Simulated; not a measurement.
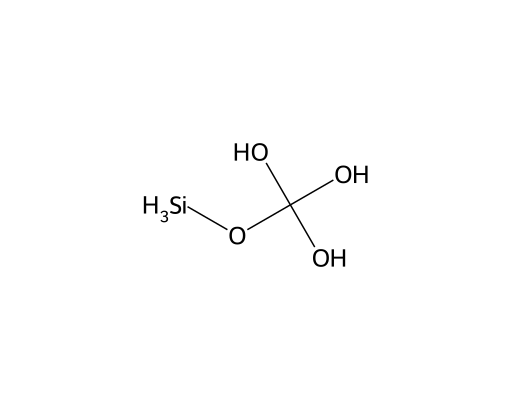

The drawing above gives the connectivity. The computed structure is the end point of a PBE0-D4/def2-TZVP optimisation. No frequency run is at hand to confirm it as a minimum.

What does the molecule look like in three dimensions?

It has 12 atoms: 1 carbon, 6 hydrogen, 4 oxygen and 1 silicon (CH₆O₄Si). As SMILES it reads `OC(O)(O)O[SiH3]`. It has no ring. Among its groups: alcohol, Si–H bond, Si–O bond. This geometry has C1 symmetry. Coordination: 4 O bent; 1 C tetrahedral; 1 Si tetrahedral.

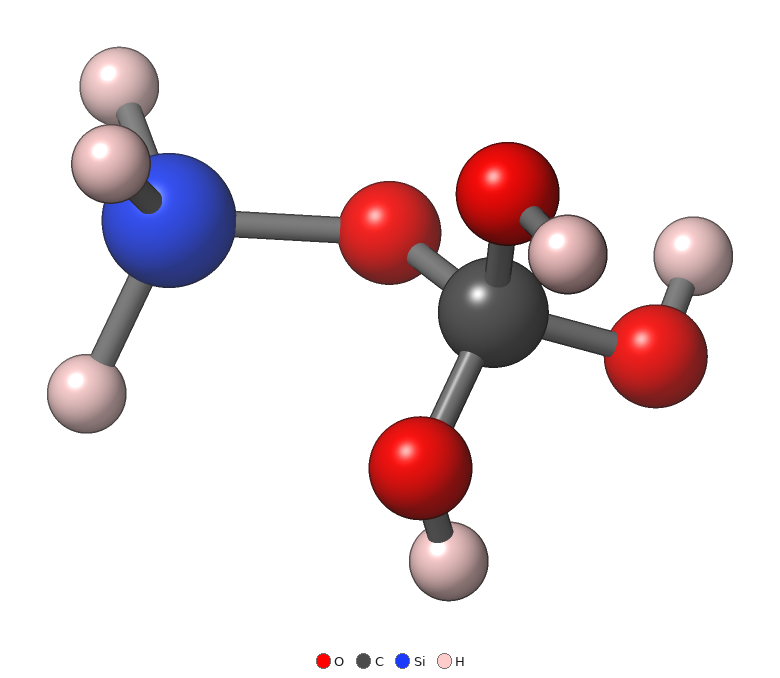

Cost: the PBE0-D4/def2-TZVP relaxation behind this (12 atoms in its input) took 29 s on 4 threads of Arm Neoverse V2. The host was shared with other jobs. The program was a development build.
